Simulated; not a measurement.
## Cd2InAgTe2S2: relaxing a made-up structure

This structure for Cd2InAgTe2S2 is made up. Its elements were placed in a known structure type with a cell scaled to their sizes. What cell does the guess relax to, and how far off was it?

Calculated with an electronic-structure code; DFT, PBEsol, plane-wave PAW, files of the set soft_1, scalar-relativistic, no spin, cell and ions relaxed at zero pressure; PAW set soft_1.

### Step 1. Starting point

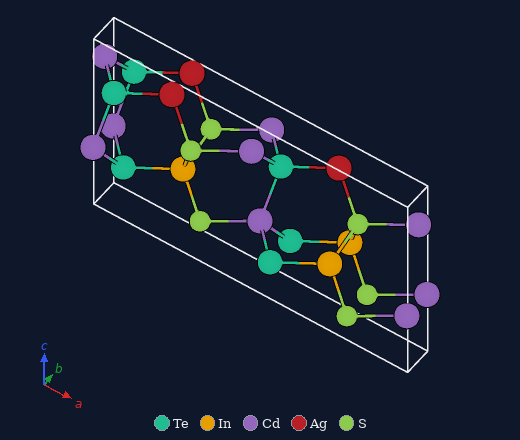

The cell as given, slightly off an axis (tellurium teal, indium orange, cadmium purple, silver red, sulfur green). This picture shows the conventional cell, with its axes. Some periodic images of atoms are drawn too.

### Step 2. Relaxing cell and atoms

The guess takes its coordinates from another compound and its volume from a rule, so the cell and any free coordinates are relaxed together.

The input, input.yaml:

```yaml
crystal:
  lattice:
    - [7.8685, -2.132, 0.0]
    - [7.8685, 2.132, 0.0]
    - [-3.286622391, 0.0, 6.696992852]
  atoms:
    - { symbol: Te, position: [0.4385, 0.4385, 0.7801] }
    - { symbol: Te, position: [0.9361, 0.9361, 0.2623] }
    - { symbol: In, position: [0.2479, 0.2479, 0.5959] }
    - { symbol: Cd, position: [0.0025, 0.0025, 0.6596] }
    - { symbol: Cd, position: [0.4973, 0.4973, 0.1677] }
    - { symbol: Ag, position: [0.7509, 0.7509, 0.0831] }
    - { symbol: S, position: [0.691, 0.691, 0.3612] }
    - { symbol: S, position: [0.1937, 0.1937, 0.8567] }
kpoints:
  mp_grid: { grid: [7, 7, 4] }
scf:
  occupations: { method: fermi_dirac, width: 0.05 }
hamiltonian:
  xc: pbesol
  pseudopotentials: { kind: paw, paw: { folder: soft_1 }, xc_functional: pbe }
relax:
  f_tol: 0.015
  max_steps: 70
  cell: {}
output:
  forces: true
  stress: true
```

Started as:

```console
$ dft run input.yaml --threads 4 --pin off --max-ram 10240MiB --backend cpu --events-out ev --progress --plain --runs-dir out
```

Numbers of over 12 decimals in the logs are rounded to 6 here.

The program printed:

```text
Engine: dft, aarch64-unknown-linux-gnu
Pseudopotentials: kind: paw
Pseudopotential: Te, paw, valence charge 16, recommended cutoff 420 eV (normal), soft_1/Te.paw
Pseudopotential: In, paw, valence charge 13, recommended cutoff 420 eV (normal), soft_1/In.paw
Pseudopotential: Cd, paw, valence charge 20, recommended cutoff 420 eV (normal), soft_1/Cd.paw
Pseudopotential: Ag, paw, valence charge 19, recommended cutoff 420 eV (normal), soft_1/Ag.paw
Pseudopotential: S, paw, valence charge 6, recommended cutoff 420 eV (normal), soft_1/S.paw
Functional definition: PBEsol
  exchange = pbesol_x
  correlation = pbesol_c
Crystal: 8 atoms, lattice volume = 224.693 Å³
Basis set: ecut = 420 eV, 4363 PW (Γ), exchange–correlation on 120×120×100 points (8 copies of the dense FFT grid, shifted against one another)
Bands: 70, of which v1, the nominal top of the filled ones, is band 58 counted from 1 (57 counted from 0)
Symmetry: 2 space group operations
Space group: Cm (ITA 8), of the structure as read, at distance tolerance 6.1e-5 Å
k-points: 60 of 196 (time reversal used)
Non-local potential: Te, projectors of the file, l = 0: 2, l = 1: 2, l = 2: 2, l = 3: 1
Non-local potential: In, projectors of the file, l = 0: 2, l = 1: 2, l = 2: 2, l = 3: 1
Non-local potential: Cd, projectors of the file, l = 0: 3, l = 1: 2, l = 2: 2, l = 3: 1
Non-local potential: Ag, projectors of the file, l = 0: 3, l = 1: 2, l = 2: 2, l = 3: 1
Non-local potential: S, projectors of the file, l = 0: 2, l = 1: 2, l = 2: 1
PAW form: soft (Blöchl's): semilocal exchange-correlation on the pseudo side does not see the compensation charge
PAW frozen core: Te, regenerated for the run's functional, and the local potential with it (the file was generated under x = pbe(κ = 0.804, μ = 0.219515), c = pbe(β = 0.066725))
PAW frozen core: In, regenerated for the run's functional, and the local potential with it (the file was generated under x = pbe(κ = 0.804, μ = 0.219515), c = pbe(β = 0.066725))
PAW frozen core: Cd, regenerated for the run's functional, and the local potential with it (the file was generated under x = pbe(κ = 0.804, μ = 0.219515), c = pbe(β = 0.066725))
PAW frozen core: Ag, regenerated for the run's functional, and the local potential with it (the file was generated under x = pbe(κ = 0.804, μ = 0.219515), c = pbe(β = 0.066725))
PAW frozen core: S, regenerated for the run's functional, and the local potential with it (the file was generated under x = pbe(κ = 0.804, μ = 0.219515), c = pbe(β = 0.066725))
PAW one-centre angular grid: Te, 590 points (default); XC on 64 Gauss nodes
PAW one-centre angular grid: In, 590 points (default); XC on 64 Gauss nodes
PAW one-centre angular grid: Cd, 590 points (default); XC on 64 Gauss nodes
PAW one-centre angular grid: Ag, 590 points (default); XC on 64 Gauss nodes
PAW one-centre angular grid: S, 110 points (default); XC on 64 Gauss nodes
Initial density: superposition of atomic densities (chi_scale 0.1, normalization cell, long waves kept (reshape's long-wave potential 0.13 eV rms))
Initial wavefunctions: pseudopotential atomic-orbital guess
Functional: x = pbesol(κ = 0.804, μ = 0.123457), c = pbesol(β = 0.046)
SCF iter   1: F=—  HF=-44991.651825 eV  |F-HF|=—  |Δ(HF+E_count)|=         —  Δρ=2.85e-2  dr2=2.44e0  ethr=3.10e-3  ⟨swp⟩=8.0  Hψ=18371  notcnv=0  defer=40
preconditioner: auto → Resta (q_TF=auto, 2.444 Å⁻¹)  ε∞=4.4  [insulator: Δε(μ)=0.411 eV  Ē_g=11.474 eV  σ=0.050 eV  W_gap=0.53  n_scr=56 (ndim 8)  ℏωp=21.0 eV  f_vac=0.076  D(μ)=0.15/eV (n_scr^D=0)  ε∞_Penn≈4.4]
SCF iter   2: F=—  HF=-44991.139227 eV  |F-HF|=—  |Δ(HF+E_count)|=   5.13e-1  Δρ=1.33e-2  dr2=4.92e-1  ethr=2.10e-3  ⟨swp⟩=2.8  Hψ=6210  notcnv=0  defer=323
SCF iter   3: F=—  HF=-44991.048970 eV  |F-HF|=—  |Δ(HF+E_count)|=   9.03e-2  Δρ=5.92e-3  dr2=1.12e-1  ethr=4.24e-4  ⟨swp⟩=2.9  Hψ=7380  notcnv=0  defer=327
SCF iter   4: F=—  HF=-44991.028530 eV  |F-HF|=—  |Δ(HF+E_count)|=   2.04e-2  Δρ=1.64e-3  dr2=9.12e-3  ethr=9.62e-5  ⟨swp⟩=2.8  Hψ=6172  notcnv=0  defer=328
SCF iter   5: F=—  HF=-44991.029095 eV  |F-HF|=—  |Δ(HF+E_count)|=   5.65e-4  Δρ=6.85e-4  dr2=1.62e-3  ethr=7.86e-6  ⟨swp⟩=2.1  Hψ=6927  notcnv=0  defer=326
SCF iter   6: F=—  HF=-44991.030108 eV  |F-HF|=—  |Δ(HF+E_count)|=   1.01e-3  Δρ=2.12e-4  dr2=1.95e-4  ethr=1.39e-6  ⟨swp⟩=2.0  Hψ=5576  notcnv=0  defer=326
SCF iter   7: F=—  HF=-44991.030349 eV  |F-HF|=—  |Δ(HF+E_count)|=   2.41e-4  Δρ=7.34e-5  dr2=1.50e-5  ethr=1.68e-7  ⟨swp⟩=2.0  Hψ=5740  notcnv=0  defer=326
SCF iter   8: F=—  HF=-44991.030394 eV  |F-HF|=—  |Δ(HF+E_count)|=   4.55e-5  Δρ=2.25e-5  dr2=2.09e-6  ethr=1.29e-8  ⟨swp⟩=2.0  Hψ=6672  notcnv=0  defer=326
SCF iter   9: F=—  HF=-44991.030397 eV  |F-HF|=—  |Δ(HF+E_count)|=   2.98e-6  Δρ=8.79e-6  dr2=3.08e-7  ethr=1.80e-9  ⟨swp⟩=2.0  Hψ=5740  notcnv=0  defer=326
SCF iter  10: F=-44991.030398 eV  HF=-44991.030398 eV  |F-HF|=1.97e-8  |Δ(HF+E_count)|=   3.30e-7  Δρ=3.57e-6  dr2=4.45e-8  ethr=8.62e-11  ⟨swp⟩=5.0  Hψ=15101  notcnv=0
SCF 1 converged in 10 iterations: F = -44991.030398 eV  dr2 = 4.45e-8
  greatest PAW one-centre occupation: 1.001 electrons in one spin orbital (limit 2), on the Ag atom at site 5 (counted from 0), in its partial waves of l = 0
relax step   1: F+E_penalty+E_count = -44991.03039772 eV  Δ(F+E_penalty+E_count) = +0.000e0 eV  max|allowed force component| = 1.530e0 eV/Å  Δτ_max = 0.0000 Å  P = +2.981 GPa  Ω = 224.693 Å³  (10 SCF iters, dr2 threshold 1.00e-7 eV, accepted)
Crystal: 8 atoms, lattice volume = 233.675 Å³
Basis set: ecut = 420 eV, 4575 PW (Γ), exchange–correlation on 120×120×100 points (8 copies of the dense FFT grid, shifted against one another)
Initial density: handed on by an earlier stage of this run
Initial wavefunctions: those handed on with the density
iter 1 solved again at ethr=1.84e-4 eV; its pass at ethr=3.10e-3 eV (dr2=2.13e-1 eV) is discarded
SCF iter   1: F=—  HF=-44991.695640 eV  |F-HF|=—  |Δ(HF+E_count)|=         —  Δρ=9.22e-3  dr2=2.24e-1  ethr=1.84e-4  ⟨swp⟩=3.7  Hψ=20892  notcnv=0  defer=1
preconditioner: auto → Kerker (q_TF=auto, 2.428 Å⁻¹)  [metal: Δε(μ)=0.102 eV  Ē_g=11.256 eV  σ=0.050 eV  W_gap=0.45  n_scr=56 (ndim 8)  ℏωp=20.6 eV  f_vac=0.132  D(μ)=0.28/eV (n_scr^D=0)]
SCF iter   2: F=—  HF=-44991.658329 eV  |F-HF|=—  |Δ(HF+E_count)|=   3.73e-2  Δρ=4.76e-3  dr2=9.25e-2  ethr=1.84e-4  ⟨swp⟩=2.1  Hψ=5464  notcnv=0  defer=2
SCF iter   3: F=—  HF=-44991.643296 eV  |F-HF|=—  |Δ(HF+E_count)|=   1.50e-2  Δρ=1.26e-3  dr2=2.38e-2  ethr=7.97e-5  ⟨swp⟩=3.0  Hψ=8442  notcnv=0  defer=2
[...]
SCF iter   3: F=—  HF=-44991.695229 eV  |F-HF|=—  |Δ(HF+E_count)|=   5.07e-4  Δρ=2.93e-4  dr2=7.06e-4  ethr=3.20e-6  ⟨swp⟩=2.2  Hψ=6288  notcnv=0
SCF iter   4: F=—  HF=-44991.695162 eV  |F-HF|=—  |Δ(HF+E_count)|=   6.77e-5  Δρ=1.88e-4  dr2=2.68e-4  ethr=6.09e-7  ⟨swp⟩=2.0  Hψ=7121  notcnv=0
SCF iter   5: F=—  HF=-44991.695111 eV  |F-HF|=—  |Δ(HF+E_count)|=   5.04e-5  Δρ=8.54e-5  dr2=7.80e-5  ethr=2.31e-7  ⟨swp⟩=2.0  Hψ=7132  notcnv=0
SCF iter   6: F=—  HF=-44991.695099 eV  |F-HF|=—  |Δ(HF+E_count)|=   1.27e-5  Δρ=3.94e-5  dr2=9.74e-6  ethr=6.72e-8  ⟨swp⟩=2.0  Hψ=5042  notcnv=0
SCF iter   7: F=—  HF=-44991.695099 eV  |F-HF|=—  |Δ(HF+E_count)|=   7.88e-8  Δρ=2.67e-5  dr2=2.24e-6  ethr=8.39e-9  ⟨swp⟩=2.0  Hψ=7322  notcnv=0
SCF iter   8: F=-44991.695099 eV  HF=-44991.695099 eV  |F-HF|=2.29e-8  |Δ(HF+E_count)|=   6.75e-8  Δρ=1.04e-5  dr2=4.92e-7  ethr=6.90e-10  ⟨swp⟩=5.0  Hψ=14645  notcnv=0
SCF 3 converged in 8 iterations: F = -44991.695099 eV  dr2 = 4.92e-7
relax step   3: F+E_penalty+E_count = -44991.69509869 eV  Δ(F+E_penalty+E_count) = -5.825e-2 eV  max|allowed force component| = 1.918e-1 eV/Å  Δτ_max = 0.0761 Å  P = -0.180 GPa  Ω = 231.376 Å³  energy of the carried Pulay correction = -1.118e-3 eV  (8 SCF iters, dr2 threshold 8.00e-7 eV, accepted)
[...]
relax step   4: F+E_penalty+E_count = -44991.71195445 eV  Δ(F+E_penalty+E_count) = -1.686e-2 eV  max|allowed force component| = 1.616e-1 eV/Å  Δτ_max = 0.0862 Å  P = -0.128 GPa  Ω = 230.808 Å³  energy of the carried Pulay correction = -1.025e-3 eV  (8 SCF iters, dr2 threshold 8.00e-7 eV, accepted)
[...]
relax step   5: F+E_penalty+E_count = -44991.71961604 eV  Δ(F+E_penalty+E_count) = -7.662e-3 eV  max|allowed force component| = 5.662e-2 eV/Å  Δτ_max = 0.0595 Å  P = +0.009 GPa  Ω = 229.755 Å³  energy of the carried Pulay correction = -8.501e-4 eV  (7 SCF iters, dr2 threshold 8.00e-7 eV, accepted)
[...]
relax step   6: F+E_penalty+E_count = -44991.72027388 eV  Δ(F+E_penalty+E_count) = -6.578e-4 eV  max|allowed force component| = 1.911e-2 eV/Å  Δτ_max = 0.0056 Å  P = +0.019 GPa  Ω = 229.679 Å³  energy of the carried Pulay correction = -8.375e-4 eV  (6 SCF iters, dr2 threshold 2.00e-7 eV, accepted)
[...]
relax step   7: F+E_penalty+E_count = -44991.72036915 eV  Δ(F+E_penalty+E_count) = -9.527e-5 eV  max|allowed force component| = 4.555e-3 eV/Å  Δτ_max = 0.0056 Å  P = -0.008 GPa  Ω = 229.828 Å³  energy of the carried Pulay correction = -8.622e-4 eV  (7 SCF iters, dr2 threshold 2.28e-8 eV, accepted)
Basis set: ecut = 420 eV, 4501 PW (Γ), exchange–correlation on 120×120×108 points (8 copies of the dense FFT grid, shifted against one another)
Initial wavefunctions: pseudopotential atomic-orbital guess (no wavefunctions were taken with the density)
iter 1 solved again at ethr=9.19e-7 eV; its pass at ethr=3.10e-3 eV (dr2=1.07e-3 eV) is discarded
SCF iter   1: F=—  HF=-44991.720981 eV  |F-HF|=—  |Δ(HF+E_count)|=         —  Δρ=8.62e-5  dr2=7.18e-7  ethr=9.19e-7  ⟨swp⟩=4.0  Hψ=30307  notcnv=0
eigensolver tolerance schedule: the retry pair's looser diagonalisation over-reported the residual by 1483.87 of it (diagonalisation noise at 0.79 of the residual, at the tolerance the schedule requests for it); recorded, not acted on — ethr = c·dr2/N_el stays at c = 1.0e-1
SCF iter   2: F=—  HF=-44991.721168 eV  |F-HF|=—  |Δ(HF+E_count)|=   1.87e-4  Δρ=4.36e-5  dr2=1.93e-7  ethr=6.19e-10  ⟨swp⟩=3.0  Hψ=8385  notcnv=0
SCF iter   3: F=—  HF=-44991.721226 eV  |F-HF|=—  |Δ(HF+E_count)|=   5.78e-5  Δρ=7.17e-6  dr2=1.14e-8  ethr=1.67e-10  ⟨swp⟩=2.2  Hψ=6036  notcnv=0
SCF iter   4: F=—  HF=-44991.721227 eV  |F-HF|=—  |Δ(HF+E_count)|=   1.41e-6  Δρ=5.78e-7  dr2=2.12e-9  ethr=9.87e-12  ⟨swp⟩=2.0  Hψ=7102  notcnv=0
SCF iter   5: F=—  HF=-44991.721227 eV  |F-HF|=—  |Δ(HF+E_count)|=   1.21e-9  Δρ=3.37e-7  dr2=9.19e-10  ethr=1.83e-12  ⟨swp⟩=2.0  Hψ=5014  notcnv=0
SCF iter   6: F=—  HF=-44991.721227 eV  |F-HF|=—  |Δ(HF+E_count)|=  1.96e-10  Δρ=2.00e-7  dr2=3.43e-10  ethr=1.00e-12  ⟨swp⟩=2.1  Hψ=7052  notcnv=0
SCF iter   7: F=-44991.721227 eV  HF=-44991.721227 eV  |F-HF|=2.91e-11  |Δ(HF+E_count)|=    0.00e0  Δρ=1.25e-7  dr2=6.58e-11  ethr=1.00e-12  ⟨swp⟩=4.0  Hψ=15904  notcnv=0
SCF 8 converged in 7 iterations: F = -44991.721227 eV  dr2 = 6.58e-11
relax step   8: F+E_penalty+E_count = -44991.72122739 eV  Δ(F+E_penalty+E_count) = -8.582e-4 eV  max|allowed force component| = 4.515e-3 eV/Å  Δτ_max = 0.0000 Å  P = -0.009 GPa  Ω = 229.828 Å³  stress off target by 1.49e-2 GPa  SCF on the basis re-selected at this cell (its energy is not comparable with the rows above)  (7 SCF iters)
basis re-selected at this cell: Δ(F+E_penalty+E_count) = -8.582e-4 eV, ΔP = -0.001 GPa vs the last step (what re-selecting the basis moved, of the pressure what is left beyond the Pulay correction that the steps carried, after the strain that the cell walked since its last selection, with what the two solves' SCF thresholds leave and, on support functions, any second-order correction that the steps lacked; it is no measure of the basis error at this ecutwfc). The dense FFT grid was sized anew with the basis: this SCF ran on 60×60×54 points, the steps before it on 60×60×50, so part of this shift can come from that change (see relax.cell in the input reference). [rest of the remark cut]
SCF converged after 7 iterations
Free energy (F): -44991.721227 eV
Harris-Foulkes:  -44991.721227 eV  (|F-HF|=2.91e-11)
Internal energy: -44991.717317 eV  (E = F + TS)
E sigma→0 (E₀):  -44991.719272 eV
Entropy (-TS):   -0.003911 eV (-0.489 meV/atom)
Fermi energy:    7.702633 eV
--- Per-component energies (eV) ---
  E_band       = -2020.660581
  E_kinetic    = 2122.842061
  E_local      = -16777.707973  (includes V_loc(G=0)·N_el)
  E_nonlocal   = 817.702983
  E_hartree    = 7786.327408
  E_xc         = -1026.842541
  E_vxc        = -1047.160541  (∫ρ·V_xc dr)
  E_paw        = -26461.090070  (= ΣΔE_a)
  E_vpaw       = -2708.993145  (= ΣTr[D̂ρ^β])
  E_aug_tail   = 0.001276  (compensation charges beyond the density's cutoff)
  E_ewald      = -11455.066547
  E_core_change = 2.116087  (= ΣΔE_core)
  E_smearing   = -0.003911  (= −TS)
  E_closure    = -0.000000  (closes the sum)
  Σ components = -44991.721227   (vs F -44991.721227, Δ=0.00e0)
--- Forces (eV/Å), atoms counted from 1 ---
  atom   1  Te    -0.00135076     0.00000000     0.00036443
  atom   2  Te    -0.00387834     0.00000000    -0.00172218
  atom   3  In     0.00138943     0.00000000    -0.00243727
  atom   4  Cd    -0.00393931    -0.00000000    -0.00098721
  atom   5  Cd    -0.00096539    -0.00000000     0.00158172
  atom   6  Ag     0.00451498     0.00000000    -0.00198787
  atom   7  S      0.00034113    -0.00000000     0.00348200
  atom   8  S      0.00388982    -0.00000000     0.00170838
  max |Σ_I F_I| component: 2.00e-6 eV/Å
--- Stress (GPa, compression-positive) ---
       -0.002013       0.000000       0.001261
        0.000000      -0.014913       0.000000
        0.001261       0.000000      -0.010346
  P = ⅓ Tr σ = -0.0091 GPa (-0.091 kbar)
--- Relaxed structure (7 steps of the walk, 7 accepted, 1 SCFs on fresh bases) ---
  F+E_penalty+E_count = -44991.72122739 eV   max|allowed force component| = 4.515e-3 eV/Å   (the final SCF, on the basis selected at the relaxed cell)
  cell:  # Å, volume = 229.8277 Å³
    - [7.963742, -2.158328, -0.064188]
    - [7.963742, 2.158328, -0.064188]
    - [-3.381035, 0.0, 6.712813]
  atoms:
    - { symbol: Te, position: [0.442050, 0.442050, 0.785113] }
    - { symbol: Te, position: [0.925890, 0.925890, 0.249829] }
    - { symbol: In, position: [0.244233, 0.244233, 0.594919] }
    - { symbol: Cd, position: [0.00966047, 0.00966047, 0.654579] }
    - { symbol: Cd, position: [0.520837, 0.520837, 0.208081] }
    - { symbol: Ag, position: [0.730006, 0.730006, 0.049671] }
    - { symbol: S, position: [0.699287, 0.699287, 0.374504] }
    - { symbol: S, position: [0.185936, 0.185936, 0.849905] }
```

The job ended after 3 min (4 threads of Arm Neoverse V1, shared host; peak memory 1.2 GiB; 12 min of CPU time).

Step by step:

```
step  energy less that of the first step (eV)  largest force component (eV/Å)  pressure (GPa)  volume (Å³)
   1                                   0.0000                          1.5304            2.98       224.69
   2                                  -0.6064                          0.4716           -0.36       233.68
   3                                  -0.6647                          0.1918           -0.18       231.38
   4                                  -0.6816                          0.1616           -0.13       230.81
   5                                  -0.6892                          0.0566            0.01       229.75
   6                                  -0.6899                          0.0191            0.02       229.68
   7                                  -0.6900                          0.0046           -0.01       229.83
  8*                                  -0.6908                          0.0045           -0.01       229.83
```

Relaxation steps marked * repeat the geometry before them on a plane-wave basis chosen anew for their cell, so energy and pressure can jump there.

The run keeps the 2 symmetry operations that it works with, so distortions that break them were not tested.

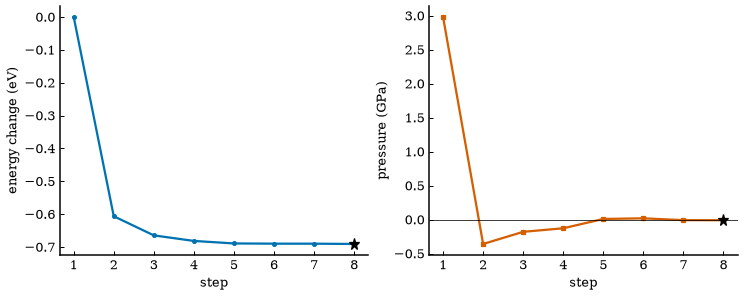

Energy and pressure along the relaxation. Stars mark steps on a basis chosen anew.

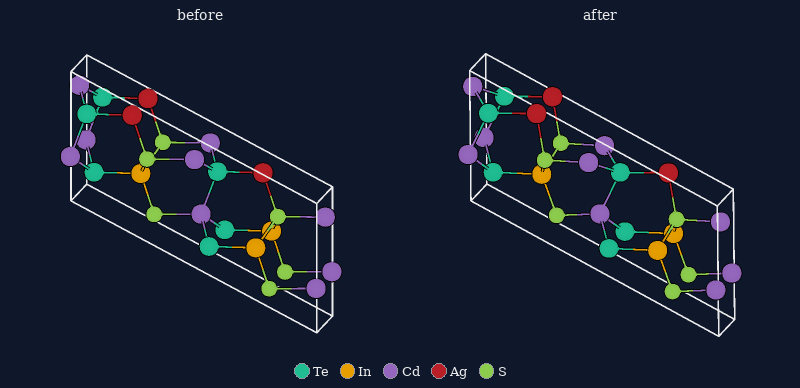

Before and after, at one scale.

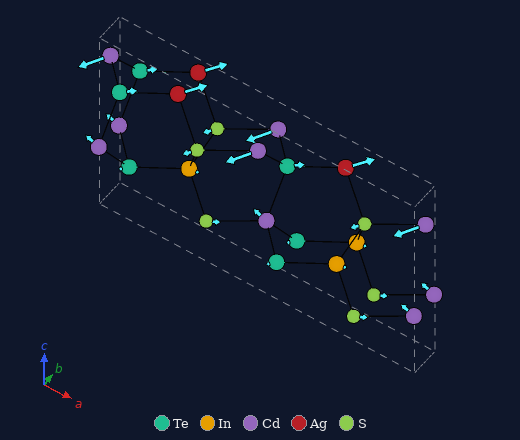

Displacements in the relaxation, exaggerated, measured against the changing cell; the longest in the cell stands for 0.36 Å. Some periodic images of atoms are drawn too.

```
     cell as run  before   after  change
           a (Å)   8.152   8.251  +1.2 %
           b (Å)   8.152   8.251  +1.2 %
           c (Å)   7.460   7.516  +0.8 %
           α (°)  115.17  116.17  +0.9 %
           β (°)  115.17  116.17  +0.9 %
volume (Å³/atom)   28.09   28.73  +2.3 %
```

The atoms that moved most (Å, as changes of fractional coordinates times the final cell):

```
atom      dx     dy      dz  length
 Cd5   0.238  0.000   0.268   0.359
 Ag6  -0.220  0.000  -0.222   0.312
 Te2  -0.120  0.000  -0.082   0.146
 Cd4   0.131  0.000  -0.035   0.136
  S7   0.087  0.000   0.088   0.124
  S8  -0.101  0.000  -0.045   0.110
 In3  -0.055  0.000  -0.006   0.055
 Te1   0.040  0.000   0.033   0.052
```

The relaxed structure:

```cif
data_structure
_symmetry_space_group_name_H-M 'P 1'
_symmetry_Int_Tables_number 1
_cell_length_a 8.2513
_cell_length_b 8.2513
_cell_length_c 7.5162
_cell_angle_alpha 116.174
_cell_angle_beta 116.174
_cell_angle_gamma 30.327
_cell_volume 229.83
loop_
_atom_site_label
_atom_site_type_symbol
_atom_site_fract_x
_atom_site_fract_y
_atom_site_fract_z
_atom_site_occupancy
Te1 Te 0.44205 0.44205 0.78511 1
Te2 Te 0.92589 0.92589 0.24983 1
In3 In 0.24423 0.24423 0.59492 1
Cd4 Cd 0.00966 0.00966 0.65458 1
Cd5 Cd 0.52084 0.52084 0.20808 1
Ag6 Ag 0.73001 0.73001 0.04967 1
S7 S 0.69929 0.69929 0.37450 1
S8 S 0.18594 0.18594 0.84990 1
```

Numbers from this step:

| Property | Result |
| --- | --- |
| free energy | -44991.7212 eV |
| energy at zero smearing | -44991.7193 eV |
| smearing term TS | 0.003911 eV |
| Fermi energy | 7.703 eV |
| gap by band count | 0.04279 eV |
| electrons | 116 |
| symmetry operations | 2 |
| pressure | -0.009091 GPa |

The shortest distance of each pair, which need not be the same contact before and after:

```
 pair  guess (Å)  relaxed (Å)
 In–S      2.444        2.482
 Cd–S      2.705        2.504
 Ag–S      2.621        2.538
Cd–Te      2.563        2.706
Ag–Te      2.617        2.776
```

The relaxation ends with a largest force component of 0.0045 eV/Å and a pressure of -0.01 GPa.

### Step 3. Outcome

```json
{"space group, relaxed": "Cm", "conventional cell": "a = 15.928, b = 4.317, c = 7.516 Å; α = 90.0°, β = 117.2°, γ = 90.0°", "volume per atom": "28.73 Å³ (guess 28.09)"}
```

What this shows: Cd2InAgTe2S2 relaxes to Cm with a = 15.928, b = 4.317 and c = 7.516 Å. The guessed volume was 2 % too small. The space group Cm was held in the relaxation, so the end point is a stationary structure within it and may be a saddle against distortions or other arrangements. Mesh and cutoff weren't tested. Spin-orbit coupling is left out, which can matter for elements this heavy. No dispersion term is used, so weakly bound directions may come out too long. The runs have no spin, and magnetism wasn't tested. Nothing here tests whether the compound is stable against decomposition.

[Logs are printed without paths, hosts, clocks, repeated set-up lines and the standing remarks that a program may print on its own settings, such as how far it seeks lower states.]

[Hosts, paths, dates, database ids (printed as entryN), source tags and the programs' standing remarks are cut or masked in the printed files.]
